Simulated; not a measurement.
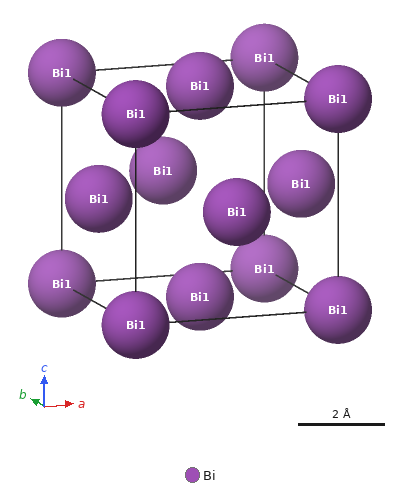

**Figure 1.** The starting structure (spheres-only view of the cell 4 times as large as that of the calculation, set on its symmetry axes, seen slightly off an axis; atoms are numbered from 1 in the order of the input). An atom can appear more than once, as a periodic image.

# Run report: Bi, geometry relaxation

- system: Bi (Fm-3m, 1 atom in the cell)
- method: DFT, PBE, PAW with the program's default frozen-core files, scalar-relativistic, no spin polarisation

The structure was built on a prototype by a generator; it need not be a known phase. It belongs to a series of runs on one base structure; here: cell relaxed at zero pressure. Figures and captions count atoms from 1; the log counts them from 0 in places.

Input:
```yaml
crystal:
  lattice:
    - [0.0, 2.5198420998, 2.5198420998]
    - [2.5198420998, 0.0, 2.5198420998]
    - [2.5198420998, 2.5198420998, 0.0]
  atoms:
    - { symbol: Bi, position: [0.0, 0.0, 0.0] }
kpoints:
  mp_grid: { grid: [14, 14, 14] }
scf:
  occupations: { method: fermi_dirac, width: 0.1 }
hamiltonian:
  xc: pbe
  pseudopotentials: { kind: paw }
output:
  forces: true
  stress: true
  write_density: true
  write_potential: true
  elf: true
  volumetric_format: npy
relax:
  f_tol: 0.005
  max_steps: 40
  cell: {}
```

Command:
```bash
dft run input.yaml --threads 1 --pin off --max-ram 3584MiB --backend cpu --events-out ev --progress --plain --runs-dir out
```

What the program printed:
```
Engine: dft, aarch64-unknown-linux-gnu
Pseudopotentials: kind: paw
Pseudopotential: Bi, paw, valence charge 15, recommended cutoff 420 eV (normal), Bi.paw
Functional definition: PBE
  parameter kappa = 0.804
  parameter beta = 0.06672455060314922
  exchange = pbe_x(kappa = kappa, mu = beta*pi^2/3)
  correlation = pbe_c(beta = beta)
Crystal: 1 atoms, lattice volume = 32.000 Å³
Basis set: ecut = 420 eV, 609 PW (Γ), exchange–correlation on 48×48×48 points (8 copies of the dense FFT grid, shifted against one another)
Bands: 12, of which v1, the nominal top of the filled ones, is band 8 counted from 1 (7 counted from 0)
Symmetry: 48 space group operations
Space group: Fm-3m (ITA 225), of the structure as read, at distance tolerance 3.2e-5 Å
k-points: 104 of 2744
Non-local potential: Bi, projectors of the file, l = 0: 2, l = 1: 2, l = 2: 2, l = 3: 2
PAW form: soft (Blöchl's): semilocal exchange-correlation on the pseudo side does not see the compensation charge
PAW one-centre angular grid: Bi, 590 points (default); XC on 64 Gauss nodes
Initial density: superposition of atomic densities (neutral atoms: chi_scale 0, normalization atom), corrected by the library's trained network
Initial wavefunctions: pseudopotential atomic-orbital guess
Functional: x = pbe(κ = 0.804, μ = 0.2195149727645171), c = pbe(β = 0.06672455060314922)
SCF iter   1: F=—  HF=-12396.375408 eV  |F-HF|=—  |Δ(HF+E_count)|=         —  Δρ=1.00e-3  dr2=2.33e-4  ethr=1.77e-3  ⟨swp⟩=5.1  Hψ=7107  notcnv=0
preconditioner: auto → none  [metal: Δε(μ)=0.077 eV  Ē_g=24.091 eV  σ=0.100 eV  W_gap=0.19  n_scr=8 (ndim 8)  ℏωp=25.4 eV  f_vac=0.000  D(μ)=0.87/eV (n_scr^D=8)  sad-step TF]
SCF iter   2: F=—  HF=-12396.374909 eV  |F-HF|=—  |Δ(HF+E_count)|=   4.99e-4  Δρ=4.83e-4  dr2=3.80e-5  ethr=1.55e-6  ⟨swp⟩=2.4  Hψ=2912  notcnv=0
SCF iter   3: F=—  HF=-12396.374952 eV  |F-HF|=—  |Δ(HF+E_count)|=   4.29e-5  Δρ=2.05e-4  dr2=7.69e-6  ethr=2.53e-7  ⟨swp⟩=1.9  Hψ=1372  notcnv=0
iter 4 did not close the SCF: its close was put off for the readings that it lacked (scf_convergence_deferred on its scf_iter line)
SCF iter   4: F=-12396.374964 eV  HF=-12396.374964 eV  |F-HF|=1.91e-8  |Δ(HF+E_count)|=   1.18e-5  Δρ=1.60e-5  dr2=3.82e-8  ethr=5.13e-8  ⟨swp⟩=2.1  Hψ=1467  notcnv=0
iter 5 did not close the SCF: its close was put off for the readings that it lacked (scf_convergence_deferred on its scf_iter line)
SCF iter   5: F=-12396.374964 eV  HF=-12396.374964 eV  |F-HF|=9.15e-10  |Δ(HF+E_count)|=   4.99e-9  Δρ=2.48e-6  dr2=1.05e-9  ethr=2.54e-10  ⟨swp⟩=2.1  Hψ=2015  notcnv=0
SCF iter   6: F=-12396.374964 eV  HF=-12396.374964 eV  |F-HF|=2.73e-11  |Δ(HF+E_count)|=  7.82e-10  Δρ=3.35e-7  dr2=2.61e-11  ethr=7.01e-12  ⟨swp⟩=5.5  Hψ=6444  notcnv=0
SCF 1 converged in 6 iterations: F = -12396.374964 eV  dr2 = 2.61e-11
  greatest PAW one-centre occupation: 0.988 electrons in one spin orbital (limit 2), on the Bi atom at site 0 (counted from 0), in its partial waves of l = 2
relax step   1: F+E_penalty+E_count = -12396.37496364 eV  Δ(F+E_penalty+E_count) = +0.000e0 eV  max|allowed force component| = 0.000e0 eV/Å  Δτ_max = 0.0000 Å  P = -0.192 GPa  Ω = 32.000 Å³  (6 SCF iters, dr2 threshold 1.00e-7 eV, accepted)
Crystal: 1 atoms, lattice volume = 31.858 Å³
Initial density: handed on by an earlier stage of this run
Initial wavefunctions: those handed on with the density
iter 1 solved again at ethr=1.11e-8 eV; its pass at ethr=3.10e-3 eV (dr2=1.66e-6 eV) is discarded
SCF iter   1: F=—  HF=-12396.375068 eV  |F-HF|=—  |Δ(HF+E_count)|=         —  Δρ=3.31e-5  dr2=2.86e-7  ethr=1.11e-8  ⟨swp⟩=3.8  Hψ=10924  notcnv=0
preconditioner: auto → none  [metal: Δε(μ)=0.083 eV  Ē_g=24.099 eV  σ=0.100 eV  W_gap=0.20  n_scr=8 (ndim 8)  ℏωp=25.5 eV  f_vac=0.000  D(μ)=0.87/eV (n_scr^D=8)]
SCF iter   2: F=-12396.375064 eV  HF=-12396.375064 eV  |F-HF|=1.18e-8  |Δ(HF+E_count)|=   3.66e-6  Δρ=1.65e-5  dr2=6.70e-8  ethr=6.15e-10  ⟨swp⟩=7.2  Hψ=7145  notcnv=0
SCF 2 converged in 2 iterations: F = -12396.375064 eV  dr2 = 6.70e-8
relax step   2: F+E_penalty+E_count = -12396.37506427 eV  Δ(F+E_penalty+E_count) = -1.006e-4 eV  max|allowed force component| = 0.000e0 eV/Å  Δτ_max = 0.0000 Å  P = +0.032 GPa  Ω = 31.858 Å³  energy of the carried Pulay correction = +2.896e-5 eV  (2 SCF iters, dr2 threshold 9.23e-8 eV, accepted)
Initial wavefunctions: pseudopotential atomic-orbital guess (no wavefunctions were taken with the density)
iter 1 solved again at ethr=1.13e-7 eV; its pass at ethr=3.10e-3 eV (dr2=1.70e-5 eV) is discarded
SCF iter   1: F=—  HF=-12396.375047 eV  |F-HF|=—  |Δ(HF+E_count)|=         —  Δρ=1.73e-5  dr2=6.41e-8  ethr=1.13e-7  ⟨swp⟩=3.2  Hψ=10656  notcnv=0
SCF iter   2: F=—  HF=-12396.375036 eV  |F-HF|=—  |Δ(HF+E_count)|=   1.19e-5  Δρ=9.05e-6  dr2=1.67e-8  ethr=4.28e-10  ⟨swp⟩=2.1  Hψ=1586  notcnv=0
SCF iter   3: F=—  HF=-12396.375036 eV  |F-HF|=—  |Δ(HF+E_count)|=  2.76e-10  Δρ=1.45e-6  dr2=4.97e-10  ethr=1.11e-10  ⟨swp⟩=2.6  Hψ=1814  notcnv=0
SCF iter   4: F=—  HF=-12396.375036 eV  |F-HF|=—  |Δ(HF+E_count)|=  2.49e-10  Δρ=3.95e-7  dr2=1.79e-11  ethr=3.31e-12  ⟨swp⟩=2.0  Hψ=1910  notcnv=0
SCF iter   5: F=-12396.375036 eV  HF=-12396.375036 eV  |F-HF|=0.00e0  |Δ(HF+E_count)|=  3.64e-12  Δρ=7.50e-8  dr2=1.50e-12  ethr=1.00e-12  ⟨swp⟩=7.5  Hψ=6629  notcnv=0
SCF 3 converged in 5 iterations: F = -12396.375036 eV  dr2 = 1.50e-12
relax step   3: F+E_penalty+E_count = -12396.37503555 eV  Δ(F+E_penalty+E_count) = +2.872e-5 eV  max|allowed force component| = 0.000e0 eV/Å  Δτ_max = 0.0000 Å  P = +0.032 GPa  Ω = 31.858 Å³  stress off target by 3.23e-2 GPa  SCF on the basis re-selected at this cell (its energy is not comparable with the rows above)  (5 SCF iters)
```

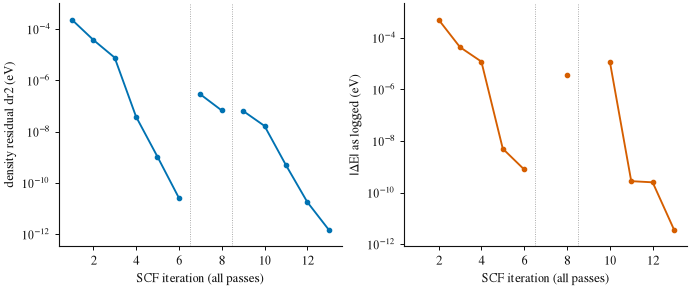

**Figure 2.** Convergence of the self-consistent field: density residual dr2 and size of the energy change against the SCF iteration. The dotted lines part the SCF passes of the relaxation: geometry steps, rejected trials and re-solves on a re-selected basis. The passes take 6, 2 and 5 iterations.

```
basis re-selected at this cell: Δ(F+E_penalty+E_count) = +2.872e-5 eV, ΔP = +0.000 GPa vs the last step (what re-selecting the basis moved, of the pressure what is left beyond the Pulay correction that the steps carried, after the strain that the cell walked since its last selection, with what the two solves' SCF thresholds leave and, on support functions, any second-order correction that the steps lacked; it is no measure of the basis error at this ecutwfc). This SCF's stress stands 3.23e-2 GPa from its target on what of the cell is left free (relax.cell.stress_tol is 5.00e-2 GPa) and its largest allowed force component is 0.00e0 eV/Å (relax.f_tol is 5.00e-3 eV/Å): within both
SCF converged after 5 iterations
Free energy (F): -12396.375036 eV
Harris-Foulkes:  -12396.375036 eV  (|F-HF|=0.00e0)
Internal energy: -12396.346850 eV  (E = F + TS)
E sigma→0 (E₀):  -12396.360943 eV
Entropy (-TS):   -0.028186 eV (-28.186 meV/atom)
Fermi energy:    11.493982 eV
--- Per-component energies (eV) ---
  E_band       = -87.326119
  E_kinetic    = 301.677504
  E_local      = -1416.712127  (includes V_loc(G=0)·N_el)
  E_nonlocal   = 559.978282
  E_hartree    = 448.915866
  E_xc         = -151.326648
  E_vxc        = -144.253735  (∫ρ·V_xc dr)
  E_paw        = -10662.924358  (= ΣΔE_a)
  E_vpaw       = -285.847397  (= ΣTr[D̂ρ^β])
  E_aug_tail   = -0.000428  (compensation charges beyond the density's cutoff)
  E_ewald      = -1475.954941
  E_smearing   = -0.028186  (= −TS)
  E_closure    = 0.000000  (closes the sum)
  Σ components = -12396.375036   (vs F -12396.375036, Δ=0.00e0)
--- Forces (eV/Å), atoms counted from 1 ---
  atom   1  Bi    -0.00000000     0.00000000    -0.00000000
  max |Σ_I F_I| component: 8.22e-32 eV/Å
--- Stress (GPa, compression-positive) ---
        0.032264       0.000000       0.000000
        0.000000       0.032264       0.000000
        0.000000       0.000000       0.032264
  P = ⅓ Tr σ = 0.0323 GPa (0.323 kbar)
--- Band table (eV; the first three rows and the last of 104) ---
  k-point 0: bands = ["-11.6325", "-11.6325", "-11.6325", "-11.5680", "-11.5680", "-1.9793", "16.2486", "16.2486", "16.2486", "20.0508", "20.5228", "22.1342"]
  k-point 1: bands = ["-11.6319", "-11.6288", "-11.6288", "-11.5680", "-11.5680", "-1.8938", "15.2201", "16.1469", "16.1469", "20.0028", "20.7825", "22.3164"]
  k-point 2: bands = ["-11.6302", "-11.6206", "-11.6206", "-11.5659", "-11.5659", "-1.6396", "13.3031", "15.8849", "15.8849", "19.4217", "22.0029", "22.6971"]
  k-point 103: bands = ["-11.6185", "-11.6160", "-11.5697", "-11.5374", "-11.4819", "1.8807", "8.3298", "9.2315", "10.4150", "19.7951", "20.9704", "23.0880"]
--- Relaxed structure (2 steps of the walk, 2 accepted, 1 SCFs on fresh bases) ---
  F+E_penalty+E_count = -12396.37503555 eV   max|allowed force component| = 0.000e0 eV/Å   (the final SCF, on the basis selected at the relaxed cell)
  cell:  # Å, volume = 31.8576 Å³
    - [3.948913325494082e-34, 2.5160977120891728, 2.5160977120891728]
    - [2.5160977120891728, -2.1655331139806256e-34, 2.5160977120891728]
    - [2.5160977120891728, 2.5160977120891728, 2.0381488131582358e-34]
  atoms:
    - { symbol: Bi, position: [0.0, 0.0, 0.0] }
```

File rho_z.tsv:
```
# z_ang	rho[e/angstrom^3]
# format = dft-planar-average/11
# lattice	0.000000000	2.516097712	2.516097712
# lattice	2.516097712	-0.000000000	2.516097712
# lattice	2.516097712	2.516097712	0.000000000
# sites	1
# site	83	0.000000000	0.000000000	0.000000000
0.000000	1.074557e0
0.148262	1.040748e0
0.296525	9.462801e-1
0.444787	8.068395e-1
0.593050	6.425797e-1
0.741312	4.776481e-1
0.889575	3.378326e-1
1.037837	2.412529e-1
1.186100	1.833961e-1
1.334362	1.470144e-1
1.482625	1.239081e-1
1.630887	1.115722e-1
1.779150	1.076002e-1
1.927412	1.115722e-1
2.075675	1.239081e-1
2.223937	1.470144e-1
2.372200	1.833961e-1
2.520462	2.412529e-1
2.668725	3.378326e-1
2.816987	4.776481e-1
2.965250	6.425797e-1
3.113512	8.068395e-1
3.261775	9.462801e-1
3.410037	1.040748e0
```

File v_z.tsv:
```
# z_ang	v_es[eV]	v_tot[eV]
# format = dft-planar-average/11
# xc	pbe
# density_cutoff_ev	1680
# datasets	Bi=:simpson_from_first_knot:soft
# lattice	0.000000000	2.516097712	2.516097712
# lattice	2.516097712	-0.000000000	2.516097712
# lattice	2.516097712	2.516097712	0.000000000
# sites	1
# site	83	0.000000000	0.000000000	0.000000000
0.000000	-6.591685e0	-1.894376e1
0.148262	-6.138849e0	-1.840972e1
0.296525	-4.783716e0	-1.682722e1
0.444787	-2.589047e0	-1.427745e1
0.593050	2.465536e-1	-1.096563e1
0.741312	3.348306e0	-7.275025e0
0.889575	6.239038e0	-3.710226e0
1.037837	8.549774e0	-7.248270e-1
1.186100	1.021977e1	1.522722e0
1.334362	1.138808e1	3.135752e0
1.482625	1.216104e1	4.220548e0
1.630887	1.260280e1	4.843047e0
1.779150	1.274620e1	5.044676e0
1.927412	1.260280e1	4.843047e0
2.075675	1.216104e1	4.220548e0
2.223937	1.138808e1	3.135752e0
2.372200	1.021977e1	1.522722e0
2.520462	8.549774e0	-7.248270e-1
2.668725	6.239038e0	-3.710226e0
2.816987	3.348306e0	-7.275025e0
2.965250	2.465536e-1	-1.096563e1
3.113512	-2.589047e0	-1.427745e1
3.261775	-4.783716e0	-1.682722e1
3.410037	-6.138849e0	-1.840972e1
```

Trajectory as extended XYZ (Å, eV, eV/Å), 3 frames, from step=1 to step=3:
```
1
Lattice="0.0000 2.5198 2.5198 2.5198 0.0000 2.5198 2.5198 2.5198 0.0000" Properties=species:S:1:pos:R:3:forces:R:3 step=1 energy=-12396.37496 pressure_GPa=-0.19
Bi    0.0000    0.0000    0.0000    0.0000   0.0000   0.0000
1
Lattice="0.0000 2.5161 2.5161 2.5161 0.0000 2.5161 2.5161 2.5161 0.0000" Properties=species:S:1:pos:R:3:forces:R:3 step=2 energy=-12396.37506 pressure_GPa=0.03
Bi    0.0000    0.0000    0.0000    0.0000   0.0000   0.0000
1
Lattice="0.0000 2.5161 2.5161 2.5161 0.0000 2.5161 2.5161 2.5161 0.0000" Properties=species:S:1:pos:R:3:forces:R:3 step=3 energy=-12396.37504 pressure_GPa=0.03
Bi    0.0000    0.0000    0.0000    0.0000   0.0000   0.0000
```

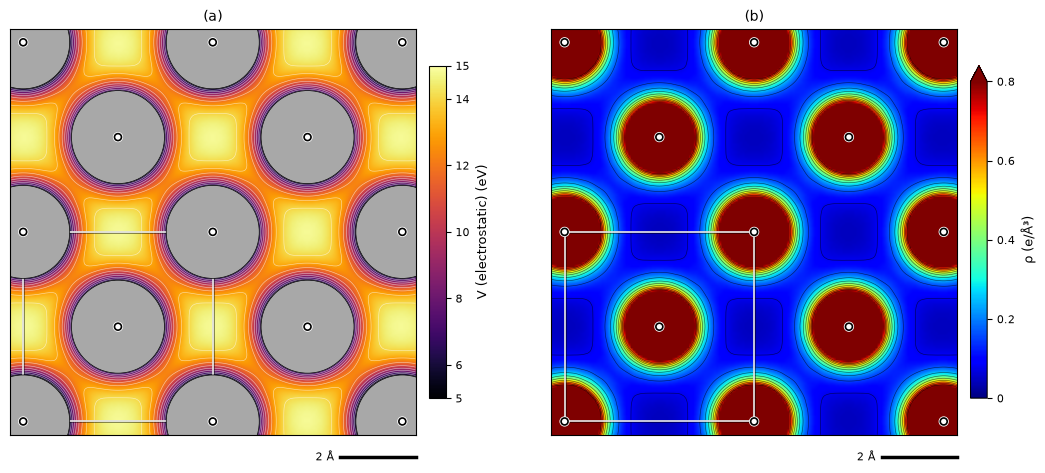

**Figure 3.** (a) electrostatic potential (local pseudopotential plus Hartree) felt by an electron; (b) valence electron density on the (010) plane of the conventional cell. Circles mark the nuclei in the plane (Bi). Grey discs, where drawn, cover atomic cores. Bi–Bi (3.56 Å): ρ is about 0.12 e/Å³ halfway. Away from the nuclei the density in this plane falls to 0.04 e/Å³ at its lowest. Outside the cores the potential energy rises away from the atoms and is highest about 2.5 Å from the nearest atoms; outside the discs it spans about 9 eV, and its zero is arbitrary. The fields are those of the smooth PAW valence density.

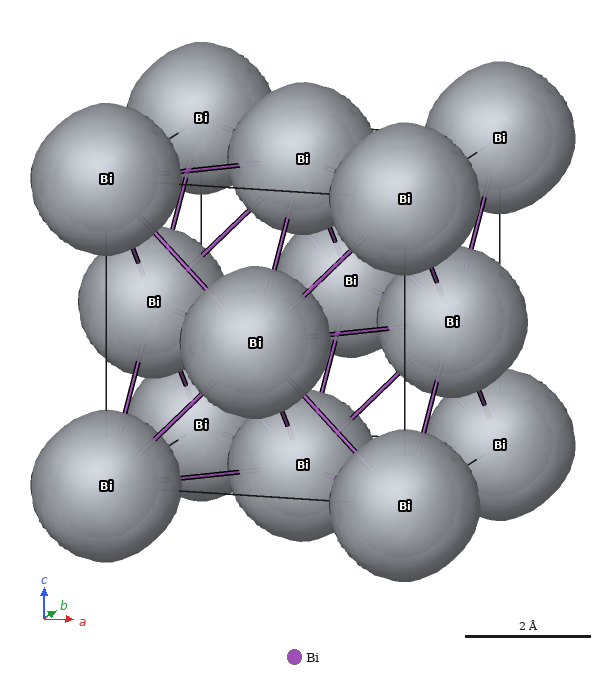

**Figure 4.** Isosurface of the electron localisation function at 0.4 (grey), seen slightly off an axis. Core shells and regions of very low density are left out. Sticks mark near contacts. The outline is the cell set on symmetry axes. Profiles from the grid: Bi–Bi (3.56 Å): the ELF is about 0.25 at the midpoint (no shared electron pair).

Results in brief:

```tsv
quantity	value
outcome	converged
space group (tolerance 0.01 Å)	Fm-3m (225)
electrons treated	15
free energy	−12396.3750 eV
Fermi energy	11.494 eV
pressure	0.03 GPa
final volume	31.86 Å³
largest force (length of the vector) at the end	under 0.001 eV/Å
final cell	a = 3.558 Å, b = 3.558 Å, c = 3.558 Å, α = 60.00°, β = 60.00°, γ = 60.00°
hardware	1 thread of Arm Neoverse V2, 112 GiB of memory available, shared host
wall time	4.8 s
peak memory	0.33 GiB
```

Spin–orbit coupling is left out, which matters for Bi.
